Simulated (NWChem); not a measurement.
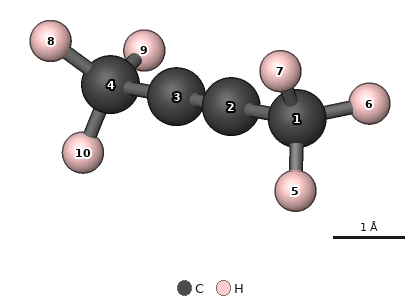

The structure as given in the input (ball-and-stick view, seen at a tilt; atoms are numbered from 1 in the order of the input). Bond lengths as drawn: C–C 1.20 to 1.45 Å and C–H 1.09 Å.

**Run report: C₄H₆, energy and gradient calculation (part 1 of 2)**

- system: C₄H₆
- method: HF/3-21G, RHF (NWChem 7.3.0)

The geometry comes from this level: PBE0-D4/def2-TZVP.

Input
```
start c4h6
memory 2200 mb

geometry noautosym nocenter noautoz
 C     -0.988400     1.211300    -1.318100
 C     -0.283900     0.351000    -0.385600
 C      0.299800    -0.361500     0.386500
 C      1.005100    -1.221500     1.318700
 H     -1.555600     0.623200    -2.044200
 H     -1.691300     1.865400    -0.795800
 H     -0.291300     1.844700    -1.872600
 H      2.083000    -1.195200     1.139600
 H      0.830200    -0.909200     2.351500
 H      0.675500    -2.259300     1.223000
end

basis "ao basis" spherical bse
 * library 3-21G
end

scf
 thresh 1e-08
 maxiter 80
 print medium
end

task scf gradient
```

Hardware: 1 thread of Intel Xeon (Sapphire Rapids), 64 GiB of memory available, shared host.

Launched with:
```bash
nwchem c4h6.nw > c4h6.out
```

The program's output
```
Northwest Computational Chemistry Package (NWChem) 7.3.0
             --------------------------------------------------------

           Job information
           ---------------

    nwchem branch   = 7.3.0
    use scalapack   = T
    input           = c4h6.nw
    prefix          = c4h6.
    data base       = ./c4h6.db
    status          = startup
    nproc           =        1

           Memory information
           ------------------

    heap     =     72089600 doubles =      550.0 Mbytes
    stack    =     72089597 doubles =      550.0 Mbytes
    global   =    144179200 doubles =     1100.0 Mbytes (distinct from heap & stack)
    total    =    288358397 doubles =     2200.0 Mbytes
    verify   = yes
    hardfail = no

           Directory information
           ---------------------

  0 permanent = .
  0 scratch   = .

                                NWChem Input Module
                                -------------------

 Scaling coordinates for geometry "geometry" by  1.889725989
 (inverse scale =  0.529177249)

                             Geometry "geometry" -> ""
                             -------------------------

 Output coordinates in angstroms (scale by  1.889725989 to convert to a.u.)

  No.       Tag          Charge          X              Y              Z
 ---- ---------------- ---------- -------------- -------------- --------------
    1 C                    6.0000    -0.98840000     1.21130000    -1.31810000
    2 C                    6.0000    -0.28390000     0.35100000    -0.38560000
    3 C                    6.0000     0.29980000    -0.36150000     0.38650000
    4 C                    6.0000     1.00510000    -1.22150000     1.31870000
    5 H                    1.0000    -1.55560000     0.62320000    -2.04420000
    6 H                    1.0000    -1.69130000     1.86540000    -0.79580000
    7 H                    1.0000    -0.29130000     1.84470000    -1.87260000
    8 H                    1.0000     2.08300000    -1.19520000     1.13960000
    9 H                    1.0000     0.83020000    -0.90920000     2.35150000
   10 H                    1.0000     0.67550000    -2.25930000     1.22300000

      Atomic Mass
      -----------

      C                 12.000000
      H                  1.007825

 Effective nuclear repulsion energy (a.u.)     100.3682230082

            Nuclear Dipole moment (a.u.)
            ----------------------------
        X                 Y               Z
 ---------------- ---------------- ----------------
     0.4650615658    -0.2921516378     0.0198421229

            XYZ format geometry
            -------------------
    10
 geometry
 C                    -0.98840000     1.21130000    -1.31810000
 C                    -0.28390000     0.35100000    -0.38560000
 C                     0.29980000    -0.36150000     0.38650000
 C                     1.00510000    -1.22150000     1.31870000
 H                    -1.55560000     0.62320000    -2.04420000
 H                    -1.69130000     1.86540000    -0.79580000
 H                    -0.29130000     1.84470000    -1.87260000
 H                     2.08300000    -1.19520000     1.13960000
 H                     0.83020000    -0.90920000     2.35150000
 H                     0.67550000    -2.25930000     1.22300000

 ==============================================================================
                                internuclear distances
 ------------------------------------------------------------------------------
       center one      |      center two      | atomic units |  angstroms
 ------------------------------------------------------------------------------
    2 C                |   1 C                |     2.74238  |     1.45120
    3 C                |   2 C                |     2.27121  |     1.20187
    4 C                |   3 C                |     2.74241  |     1.45122
    5 H                |   1 C                |     2.06560  |     1.09307
    6 H                |   1 C                |     2.06553  |     1.09303
    7 H                |   1 C                |     2.06544  |     1.09298
    8 H                |   4 C                |     2.06546  |     1.09299
    9 H                |   4 C                |     2.06560  |     1.09307
   10 H                |   4 C                |     2.06562  |     1.09308
 ------------------------------------------------------------------------------
                         number of included internuclear distances:          9
 ==============================================================================

 ==============================================================================
                                 internuclear angles
 ------------------------------------------------------------------------------
        center 1       |       center 2       |       center 3       |  degrees
 ------------------------------------------------------------------------------
    2 C                |   1 C                |   5 H                |   111.09
    2 C                |   1 C                |   6 H                |   111.09
    2 C                |   1 C                |   7 H                |   111.10
    5 H                |   1 C                |   6 H                |   107.80
    5 H                |   1 C                |   7 H                |   107.80
    6 H                |   1 C                |   7 H                |   107.80
    1 C                |   2 C                |   3 C                |   179.99
    2 C                |   3 C                |   4 C                |   179.98
    3 C                |   4 C                |   8 H                |   111.09
    3 C                |   4 C                |   9 H                |   111.09
    3 C                |   4 C                |  10 H                |   111.09
    8 H                |   4 C                |   9 H                |   107.80
    8 H                |   4 C                |  10 H                |   107.81
    9 H                |   4 C                |  10 H                |   107.80
 ------------------------------------------------------------------------------
                            number of included internuclear angles:         14
 ==============================================================================

 Summary of "ao basis" -> "" (spherical)
 ------------------------------------------------------------------------------
       Tag                 Description            Shells   Functions and Types
 ---------------- ------------------------------  ------  ---------------------
 *                           3-21G                    on all atoms

                      Basis "ao basis" -> "ao basis" (spherical)
                      -----
  [basis functions not shown]

 Summary of "ao basis" -> "ao basis" (spherical)
 ------------------------------------------------------------------------------
       Tag                 Description            Shells   Functions and Types
 ---------------- ------------------------------  ------  ---------------------
 C                           3-21G                   5        9   3s2p
 H                           3-21G                   2        2   2s

                                 NWChem SCF Module
                                 -----------------

  ao basis        = "ao basis"
  functions       =    48
  atoms           =    10
  closed shells   =    15
  open shells     =     0
  charge          =   0.00
  wavefunction    = RHF
  input vectors   = atomic
  output vectors  = ./c4h6.movecs
  use symmetry    = F
  symmetry adapt  = F

 Summary of "ao basis" -> "ao basis" (spherical)
 ------------------------------------------------------------------------------
       Tag                 Description            Shells   Functions and Types
 ---------------- ------------------------------  ------  ---------------------
 C                           3-21G                   5        9   3s2p
 H                           3-21G                   2        2   2s

 Forming initial guess at       0.0s

      Superposition of Atomic Density Guess
      -------------------------------------

 Sum of atomic energies:        -152.83224141

      Non-variational initial energy
      ------------------------------

 Total energy =    -155.390280
 1-e energy   =    -401.917558
 2-e energy   =     146.159055
 HOMO         =      -0.290689
 LUMO         =       0.099476

 Starting SCF solution at       0.1s

 ----------------------------------------------
         Quadratically convergent ROHF

 Convergence threshold     :          1.000E-08
 Maximum no. of iterations :           80
 Final Fock-matrix accuracy:          1.000E-10
 ----------------------------------------------

              iter       energy          gnorm     gmax       time
             ----- ------------------- --------- --------- --------
                 1     -154.0146846200  6.25D-01  2.20D-01      0.1
                 2     -154.0500070683  1.68D-01  7.39D-02      0.2
                 3     -154.0526735223  4.90D-03  1.41D-03      0.3
                 4     -154.0526761310  1.03D-05  3.27D-06      0.6
                 5     -154.0526761310  2.61D-10  7.58D-11      1.0

       Final RHF  results
       ------------------

         Total SCF energy =   -154.052676131009
      One-electron energy =   -404.894855353924
      Two-electron energy =    150.473956214758
 Nuclear repulsion energy =    100.368223008157

        Time for solution =      0.9s

             Final eigenvalues
             -----------------

              1
    1  -11.1826
    2  -11.1826
    3  -11.1644
    4  -11.1624
    5   -1.0617
    6   -1.0023
    7   -0.9219
    8   -0.6513
    9   -0.5994
   10   -0.5906
   11   -0.5906
   12   -0.5712
   13   -0.5712
   14   -0.3607
   15   -0.3607
   16    0.2298
   17    0.2298
   18    0.2930
   19    0.2970
   20    0.3454
   21    0.3454
   22    0.4065
   23    0.4066
   24    0.4122
   25    0.4816

                       ROHF Final Molecular Orbital Analysis
                       -------------------------------------

 Vector    5  Occ=2.000000D+00  E=-1.061653D+00
              MO Center=  8.1D-03, -5.1D-03,  3.0D-04, r^2= 2.4D+00
   Bfn.  Coefficient  Atom+Function         Bfn.  Coefficient  Atom+Function
  ----- ------------  ---------------      ----- ------------  ---------------
     6      0.278246   1 C  s                33      0.278216   4 C  s
    15      0.241945   2 C  s                24      0.241942   3 C  s
    11      0.171145   2 C  s                20      0.171139   3 C  s

 Vector    6  Occ=2.000000D+00  E=-1.002252D+00
              MO Center=  8.3D-03, -5.1D-03,  3.2D-04, r^2= 4.6D+00
   Bfn.  Coefficient  Atom+Function         Bfn.  Coefficient  Atom+Function
  ----- ------------  ---------------      ----- ------------  ---------------
     6      0.403004   1 C  s                33     -0.403006   4 C  s

 Vector    7  Occ=2.000000D+00  E=-9.218740D-01
              MO Center=  8.2D-03, -5.2D-03,  4.1D-04, r^2= 3.5D+00
   Bfn.  Coefficient  Atom+Function         Bfn.  Coefficient  Atom+Function
  ----- ------------  ---------------      ----- ------------  ---------------
     6      0.370388   1 C  s                33      0.370419   4 C  s
    15     -0.238348   2 C  s                24     -0.238333   3 C  s
```

Run time: the NWChem run behind this (10 atoms in its input) needed 2.1 s (wall time) on one thread of Intel Xeon Platinum 8488C (Sapphire Rapids). The machine was shared, so the time is rough.
